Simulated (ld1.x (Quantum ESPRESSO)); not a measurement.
# Run report: Es, pseudopotential generation

- system: einsteinium (Es, Z = 99), core [Xe] 4f14 5d10, reference valence 5f10 6s2 6p6 6d0 7s0 7p0 (an ion of charge +3), valence charge 21.
- method: ultrasoft potential, LDA (PZ), scalar-relativistic, made with ld1.x (Quantum ESPRESSO) 7.5

**The input**
```
 &input
   title='Es', zed=99., rel=1, dft='PZ', iswitch=3,
   config='[Rn] 5f10 6d0 7s0 7p0',
   nld=4, rlderiv=3.10, eminld=-8.0, emaxld=5.0, deld=0.04
 /
 &inputp
   pseudotype=3, tm=.true., lloc=-1, rcloc=2.48,
   nlcc=.true., rcore=1.00,
   which_augfun='PSQ', rmatch_augfun_nc=.true.,
   file_pseudopw='Es.UPF', file_wfcaegen='ae.wfc', file_wfcncgen='nc.wfc', file_beta='beta', file_chi='chi', file_wfcusgen='us.wfc'
 /
8
6S  1  0   2.00   0.00  1.50  1.58  0.0
7S  2  0   0.00   0.00  1.50  1.58  0.0
6P  2  1   6.00   0.00  1.72  1.88  0.0
7P  3  1   0.00   0.00  1.72  1.88  0.0
6D  3  2   0.00   0.00  2.32  2.84  0.0
6D  3  2   0.00  -0.70  2.32  2.84  0.0
5F  4  3  10.00   0.00  0.60  0.82  0.0
5F  4  3   0.00   0.05  0.60  0.82  0.0
 &test
   configts(1)='5f10 6s2 6p6 6d0 7s0 7p0'
 /
```

Hardware: 1 CPU thread, shared host.

Launched with:
```bash
ld1.x < Es.in > Es.out
```

**Output**
```
     Program LD1 v.7.5
     --------------------------- All-electron run ----------------------------

     Es
     scalar relativistic calculation

     atomic number is 99.00
     dft =PZ   lsd =0 sic =0 latt =0  beta=0.20 tr2=1.0E-14
     Exchange-correlation= PZ
                           (   1   1   0   0   0   0   0)
     mesh =1297 r(mesh) =  99.97100 a.u. xmin = -7.00 dx = 0.01250
     1 Ry =  13.60569312 eV, c = 137.03599908

     n l     nl                  e(Ry)          e(Ha)          e(eV)
     1 0     1S 1( 2.00)    -10238.7106     -5119.3553   -139304.7549
     2 0     2S 1( 2.00)     -1972.0891      -986.0446    -26831.6397
     2 1     2P 1( 6.00)     -1589.5582      -794.7791    -21627.0406
     3 0     3S 1( 2.00)      -510.9101      -255.4551     -6951.2863
     3 1     3P 1( 6.00)      -406.6582      -203.3291     -5532.8672
     4 0     4S 1( 2.00)      -137.1146       -68.5573     -1865.5386
     4 1     4P 1( 6.00)      -103.2113       -51.6056     -1404.2612
     3 2     3D 1(10.00)      -327.0091      -163.5045     -4449.1848
     5 0     5S 1( 2.00)       -33.1202       -16.5601      -450.6240
     5 1     5P 1( 6.00)       -22.2499       -11.1250      -302.7257
     4 2     4D 1(10.00)       -72.9009       -36.4505      -991.8673
     6 0     6S 1( 2.00)        -6.4342        -3.2171       -87.5414
     5 2     5D 1(10.00)       -11.9033        -5.9517      -161.9527
     4 3     4F 1(14.00)       -42.0279       -21.0140      -571.8189
     6 1     6P 1( 6.00)        -3.8643        -1.9322       -52.5770
     5 3     5F 1(10.00)        -2.5080        -1.2540       -34.1230
     6 2     6D 1( 0.00)        -1.7430        -0.8715       -23.7150
     7 0     7S 1( 0.00)        -1.7917        -0.8958       -24.3772
     7 1     7P 1( 0.00)        -1.2403        -0.6201       -16.8751

     final scf error:  6.2E-15 reached in  32 iterations

     Etot =  -67625.878271 Ry,  -33812.939136 Ha, -920096.946931 eV

     Ekin =   82590.328360 Ry,   41295.164180 Ha, 1123698.662593 eV
     Encl = -173857.402845 Ry,  -86928.701423 Ha,-2365450.470271 eV
     Eh   =   24687.943979 Ry,   12343.971990 Ha,  335896.589622 eV
     Exc  =   -1046.747766 Ry,    -523.373883 Ha,  -14241.728875 eV

     normalization and overlap integrals

     s(1S/1S) =  1.000000  <r> =   0.0122  <r2> =    0.0002  r(max) =   0.0070
     s(2S/2S) =  1.000000  <r> =   0.0511  <r2> =    0.0031  r(max) =   0.0431
     s(2P/2P) =  1.000000  <r> =   0.0487  <r2> =    0.0029  r(max) =   0.0375
     s(3S/3S) =  1.000000  <r> =   0.1321  <r2> =    0.0200  r(max) =   0.1215
     s(3P/3P) =  1.000000  <r> =   0.1382  <r2> =    0.0222  r(max) =   0.1278
     s(4S/4S) =  1.000000  <r> =   0.2839  <r2> =    0.0910  r(max) =   0.2705
     s(4P/4P) =  1.000000  <r> =   0.3095  <r2> =    0.1087  r(max) =   0.2952
     s(3D/3D) =  1.000000  <r> =   0.1262  <r2> =    0.0186  r(max) =   0.1046
     s(5S/5S) =  1.000000  <r> =   0.5766  <r2> =    0.3717  r(max) =   0.5515
     s(5P/5P) =  1.000000  <r> =   0.6543  <r2> =    0.4805  r(max) =   0.6172
     s(4D/4D) =  1.000000  <r> =   0.3199  <r2> =    0.1176  r(max) =   0.2952
     s(6S/6S) =  1.000000  <r> =   1.2598  <r2> =    1.7719  r(max) =   1.1530
     s(5D/5D) =  1.000000  <r> =   0.7564  <r2> =    0.6496  r(max) =   0.6907
     s(4F/4F) =  1.000000  <r> =   0.3101  <r2> =    0.1117  r(max) =   0.2541
     s(6P/6P) =  1.000000  <r> =   1.5729  <r2> =    2.7758  r(max) =   1.4083
     s(5F/5F) =  1.000000  <r> =   1.0914  <r2> =    1.4404  r(max) =   0.8436
     s(6D/6D) =  1.000000  <r> =   2.3077  <r2> =    6.0433  r(max) =   1.9491
     s(7S/7S) =  1.000000  <r> =   2.9219  <r2> =    9.4727  r(max) =   2.6976
     s(7P/7P) =  1.000000  <r> =   3.6975  <r2> =   15.2199  r(max) =   3.4208

     ------------------------ End of All-electron run ------------------------

     --------------------- Generating US pseudopotential ---------------------

      Generating local potential from pseudized AE potential:
      Matching radius rcloc =   2.4800

      Local pseudo, rcloc= 2.472 Estimated cut-off energy=     3.77 Ry

      Computing core charge for nlcc:

       r > 1.00 : true rho core
       r < 1.00 : rho core = a sin(br)/r    a=  25.51  b=   2.69

      Integrated core pseudo-charge :  12.13
      Wfc-us  6S rcutus= 1.576  Estimated cut-off energy=    20.82 Ry
      Wfc-us  7S rcutus= 1.576  Estimated cut-off energy=    35.67 Ry
      Wfc-us  6P rcutus= 1.877  Estimated cut-off energy=    23.06 Ry
      Wfc-us  7P rcutus= 1.877  Estimated cut-off energy=    34.58 Ry
      Wfc-us  6D rcutus= 2.872  Estimated cut-off energy=    14.26 Ry
      Wfc-us  6D rcutus= 2.872  Estimated cut-off energy=    22.37 Ry
      Wfc-us  5F rcutus= 0.823  Estimated cut-off energy=   224.16 Ry
      Wfc-us  5F rcutus= 0.823  Estimated cut-off energy=   228.84 Ry

     Q pseudized with Bessel functions
     Expected ecutrho=    1478.4724 due to l1=  3   l2=  3

 %%%%%%%%%%%%%%%%%%%%%%%%%%%%%%%%%%%%%%%%%%%%%%%%%%%%%%%%%%%%%%%%%%%%%%%%%%%%%%
     Error in routine chargeps (1):
     negative rho
 %%%%%%%%%%%%%%%%%%%%%%%%%%%%%%%%%%%%%%%%%%%%%%%%%%%%%%%%%%%%%%%%%%%%%%%%%%%%%%

     stopping ...
```

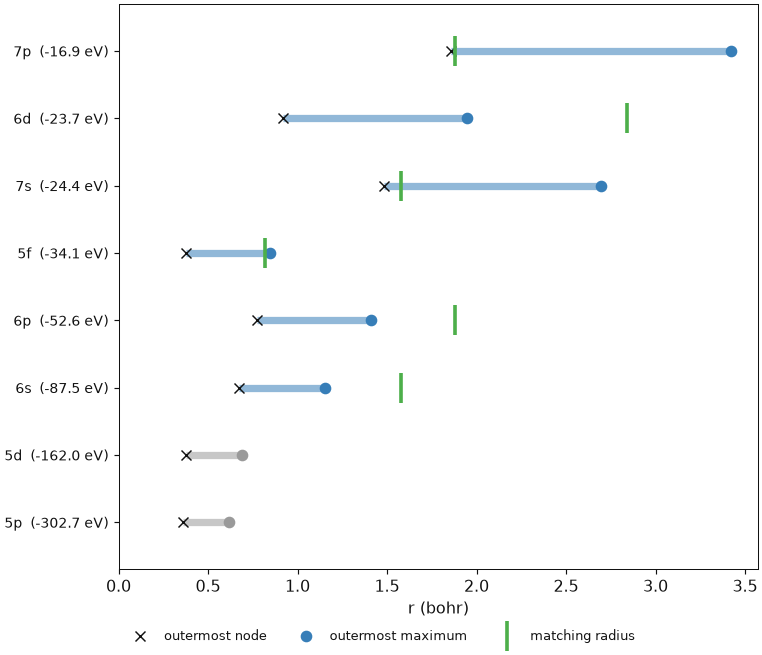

Fig. 1: Outer shells of the all-electron reference atom: each bar runs from the outermost node (or the nucleus) to the outermost maximum of u(r); the tick is the radius chosen for the pseudo-wave. Shells without a tick have no pseudo-wave of their own. Levels, nodes and maxima are from ld1.x, scalar-relativistic.

- Radii against the shells: 6s: 1.58 bohr, outside the maximum; 6p: 1.88 bohr, outside the maximum; 5f: 0.82 bohr, between node and maximum; 7s: 1.58 bohr, between node and maximum; 6d: 2.84 bohr, outside the maximum; 7p: 1.88 bohr, between node and maximum.

**Outcome**

```tsv
quantity	value
outcome	ended with an error
```

**Diagnosis**

The generator stopped with the message “chargeps: negative rho”. In words: the spherical valence density built from the smooth waves and the augmentation charge turned negative at some radius.

The calculation behind this lasted 0.22 s of wall time on one thread (processor not recorded).
